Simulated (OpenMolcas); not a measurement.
# Li2 (lithium dimer): levels of theory compared

We compute a comparison of 6 runs (B2PLYP/3-21G, M06-2X/3-21G, UPBE/3-21G, MP2/3-21G, ACPF/3-21G, CISD/3-21G) of Li2 (lithium dimer). 

Program for the calculation: OpenMolcas 26.06.

### Step 1. The structure to begin with

Li2: 2 atoms, total charge 0, spin state singlet. SMILES: `[Li][Li]`. The Li1–Li2 distance was set to 3.341 Å, away from the relaxed value.

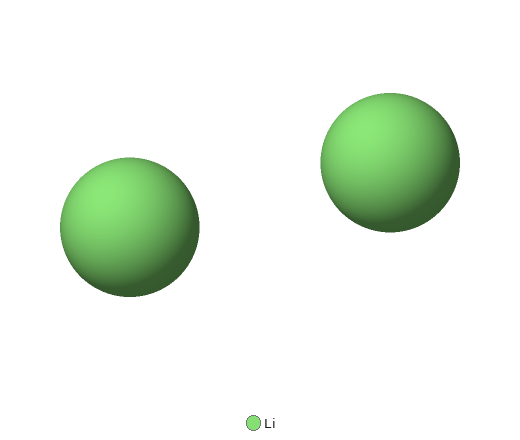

Viewed from a chosen angle; lithium green.

### Step 2. The energy at B2PLYP/3-21G (run 1)

mol.input reads:

```
&GATEWAY
  BasLib = $CurrDir
  Coord
  2
  angstrom
  Li       0.000000       0.000000      -0.668200
  Li       0.000000       0.000000       2.672900
  Basis = 3-21G
  Group = NoSym

&SEWARD
  GridInput
  Grid=UltraFine
  End of Grid

&SCF
  KSDFT = B2PLYP_SCF
  Thresholds = 1e-10 1e-07 1e-07 1e-05
  PrOrbitals = 1 1

&MBPT2
  Frozen = 0
```

The basis set 3-21G is read from a file made from the Basis Set Exchange's data (not shown).

Command:

```
$ export MOLCAS_MEM=1860
$ pymolcas mol.input > mol.log
```

Standard output:

```text
--- Start Module: gateway ---
[...]
--- Stop Module: gateway /rc=_RC_ALL_IS_WELL_ ---
[...]
      Basis functions           18
[...]
--- Start Module: scf ---
[...]
       Convergence after   8 Iterations
[...]
::    Total KS-DFT energy                             -14.8525363426
[...]
      Total spin, S                                     0.0000000000
[...]
      Total electronic charge=    6.000000
      Total            charge=   -0.000000
[...]
      Dipole Moment (debye):
      Origin of the operator (angstrom)=    0.0000    0.0000    1.0023
                   X= -1.4385E-16               Y=  8.7357E-16               Z= -4.1084E-14           Total=  4.1094E-14
      Quadrupole Moment (debye*angstrom):
[...]
--- Stop Module: scf /rc=_RC_ALL_IS_WELL_ ---
[...]
--- Start Module: mbpt2 ---
[...]
 ###    WARNING: MP2 implementation intended for RHF references only         ###
 ###############################################################################
MBPT2 WARNING: Reference function according to RunFile:KS-DFT
I'll assume you know what you're doing and continue
WARNING!
Default frozen orbitals as non valence orbitals is overwritten by user input.
Default values:   2
[...]
       Reference weight ( Cref**2 )         =        0.93307
::    Total MBPT2 energy                              -14.8768035432
[...]
      Total MBPT2 calculations                           0.04      0.04
--- Stop Module: mbpt2 /rc=_RC_ALL_IS_WELL_ ---
[...]
```

Run time: 2.6 s. Hardware: 1 thread of Arm Neoverse V1, shared host; peak memory 0.37 GiB.

### Step 3. A single-point energy at M06-2X/3-21G (run 2)

mol.inp reads:

```
>>> EXPORT MOLCAS_PRINT=2

&GATEWAY
  BASLIB=$CurrDir
  COORD
  2
  angstrom
  Li       0.000000       0.000000      -0.668200
  Li       0.000000       0.000000       2.672900
  BASIS=3-21G
  GROUP=NoSym

&SEWARD
  GRIDINPUT
  Grid=UltraFine
  End of Grid

&SCF
  KSDFT=M062X
  THRESHOLDS=1e-10 1e-07 1e-07 1e-05
  PRORBITALS=1 1
```

The basis set 3-21G is read from a file made from the Basis Set Exchange's data (not shown).

Command:

```
$ export MOLCAS_MEM=1860
$ pymolcas mol.inp > mol.log
```

Standard output:

```text
--- Start Module: gateway ---
[...]
--- Stop Module: gateway /rc=_RC_ALL_IS_WELL_ ---
--- Start Module: seward ---
[...]
      Basis functions           18
--- Stop Module: seward /rc=_RC_ALL_IS_WELL_ ---
--- Start Module: scf ---
[...]
       Convergence after   8 Iterations
[...]
::    Total KS-DFT energy                             -14.8874882795
[...]
      Total spin, S                                     0.0000000000
[...]
      Total electronic charge=    6.000000
      Total            charge=   -0.000000
[...]
      Dipole Moment (debye):
      Origin of the operator (angstrom)=    0.0000    0.0000    1.0023
                   X=  1.4118E-16               Y=  8.9986E-16               Z=  5.6049E-15           Total=  5.6784E-15
      Quadrupole Moment (debye*angstrom):
[...]
--- Stop Module: scf /rc=_RC_ALL_IS_WELL_ ---
[...]
```

It took 2.9 s on 1 thread of Arm Neoverse V1, shared host; peak memory 0.37 GiB.

Runs 3 to 4 aren't shown in full; the table further down has their settings and results.

### Step 4. A single-point energy at ACPF/3-21G (run 5)

mol.inp, as its differences from that of step 3:

```diff
@@ -13,9 +13,18 @@
 &SEWARD
-  GRIDINPUT
-  Grid=UltraFine
-  End of Grid
 
 &SCF
-  KSDFT=M062X
   THRESHOLDS=1e-10 1e-07 1e-07 1e-05
   PRORBITALS=1 1
+
+&MOTRA
+  FROZEN=0
+
+&GUGA
+  ELECTRONS=6
+  SPIN=1
+  INACTIVE=3
+  ACTIVE=0
+  CIALL=1
+
+&CPF
+  ACPF
```

The basis set 3-21G is read from a file made from the Basis Set Exchange's data (not shown).

Command:

```
$ export MOLCAS_MEM=1860
$ pymolcas mol.inp > mol.log
```

Standard output:

```text
--- Start Module: gateway ---
[...]
--- Stop Module: gateway /rc=_RC_ALL_IS_WELL_ ---
[...]
      Basis functions           18
[...]
       Convergence after   9 Iterations
[...]
::    Total SCF energy                                -14.7638050515
[...]
      Total spin, S                                     0.0000000000
[...]
      *** WARNING: Default frozen orbitals is overwritten by user input.
      *** Default values:   2
[...]
--- Start Module: guga ---
[...]
--- Stop Module: guga /rc=_RC_ALL_IS_WELL_ ---
--- Start Module: cpf ---
[...]
      Active orbitals                            0       0
[...]
      Spin quantum number                      0.0
[...]
     FINAL ACPF ENERGY         -14.79224826
     FINAL CORRELATION ENERGY   -0.02844321  REFERENCE ENERGY     -14.76380505
[...]
      Title:  ACPF natural orbitals
[...]
      Total electronic charge=    6.000000
      Total            charge=   -0.000000
[...]
      Dipole Moment (debye):
      Origin of the operator (angstrom)=    0.0000    0.0000    1.0023
                   X=  2.4628E-15               Y=  6.6523E-16               Z= -6.3323E-14           Total=  6.3375E-14
      Quadrupole Moment (debye*angstrom):
[...]
--- Stop Module: cpf /rc=_RC_ALL_IS_WELL_ ---
[...]
```

Wall time 1.8 s (1 thread of Arm Neoverse V1, shared host); peak memory 0.37 GiB.

### Step 5. The energy at CISD/3-21G (run 6)

mol.inp reads:

```
* Li2 CISD

&GATEWAY
 BasLib=$CurrDir
 Coord
 2
 angstrom
 Li       0.000000       0.000000      -0.668200
 Li       0.000000       0.000000       2.672900
 Basis=3-21G
 Group=NoSym

&SEWARD

&SCF
 Thresholds=1e-10 1e-07 1e-07 1e-05
 PrOrbitals=1 1

&MOTRA
 Frozen=0

&GUGA
 Electrons=6
 Spin=1
 Inactive=3
 Active=0
 CIAll=1

&CPF
 SDCI
```

The basis set 3-21G is read from a file made from the Basis Set Exchange's data (not shown).

Command:

```
$ export MOLCAS_MEM=1860
$ pymolcas mol.inp > mol.log
```

Standard output:

```text
--- Start Module: gateway ---
[...]
--- Stop Module: gateway /rc=_RC_ALL_IS_WELL_ ---
[...]
      Basis functions           18
[...]
       Convergence after   9 Iterations
[...]
::    Total SCF energy                                -14.7638050515
[...]
      Total spin, S                                     0.0000000000
[...]
      *** WARNING: Default frozen orbitals is overwritten by user input.
      *** Default values:   2
[...]
--- Start Module: guga ---
[...]
--- Stop Module: guga /rc=_RC_ALL_IS_WELL_ ---
--- Start Module: cpf ---
[...]
      Active orbitals                            0       0
[...]
      Spin quantum number                      0.0
[...]
     FINAL CI ENERGY           -14.79017825
     FINAL CORRELATION ENERGY   -0.02637320  REFERENCE ENERGY     -14.76380505
[...]
     REL. CI ENERGY            -14.79017825
[...]
      Total electronic charge=    6.000000
      Total            charge=   -0.000000
[...]
      Dipole Moment (debye):
      Origin of the operator (angstrom)=    0.0000    0.0000    1.0023
                   X=  2.5268E-15               Y=  6.9114E-16               Z= -6.3545E-14           Total=  6.3599E-14
      Quadrupole Moment (debye*angstrom):
[...]
--- Stop Module: cpf /rc=_RC_ALL_IS_WELL_ ---
[...]
```

Wall time 1.7 s (1 thread of Arm Neoverse V1, shared host); peak memory 0.37 GiB.

### Step 6. All runs side by side

```
run         level  frozen core orbitals  scramble  energy (Eh)  dipole moment (D) of the reference  HOMO energy (eV)  LUMO energy (eV)  wall time
  1  B2PLYP/3-21G                     0         –   -14.859088                                0.00             -3.93             -0.94      2.6 s
  2  M06-2X/3-21G                     –         –   -14.887488                                0.00             -4.03             -1.06      2.9 s
  3    UPBE/3-21G                     –      0.25   -14.842851                                0.00             -3.12             -2.05      4.8 s
  4     MP2/3-21G                     0         –   -14.779848                                0.00             -4.57              0.03      1.7 s
  5    ACPF/3-21G                     0         –   -14.792248                                0.00             -4.57              0.03      1.8 s
  6    CISD/3-21G                     0         –   -14.790178                                0.00             -4.57              0.03      1.7 s
```

### Step 7. Results

```
                                    quantity         value
                         run 6: total energy  -14.79018 Eh
   run 6: dipole moment (mean-field density)        0.00 D
  run 6: HOMO energy (Hartree–Fock orbitals)      -4.57 eV
  run 6: LUMO energy (Hartree–Fock orbitals)       0.03 eV
run 6: HOMO–LUMO gap (Hartree–Fock orbitals)       4.60 eV
                   run 6: correlation energy     -26.4 mEh
```

In words: Over runs 1, 2, 3 the HOMO–LUMO gap runs from 1.07 eV (UPBE/3-21G) to 2.99 eV (B2PLYP/3-21G). A double hybrid's value is that of its SCF part. For B2PLYP the log adds the whole second-order term; the table takes 0.27 of it, as the functional is defined. Totals of different functionals can't be ranked against each other. All runs together took 15 s, the longest 4.8 s.
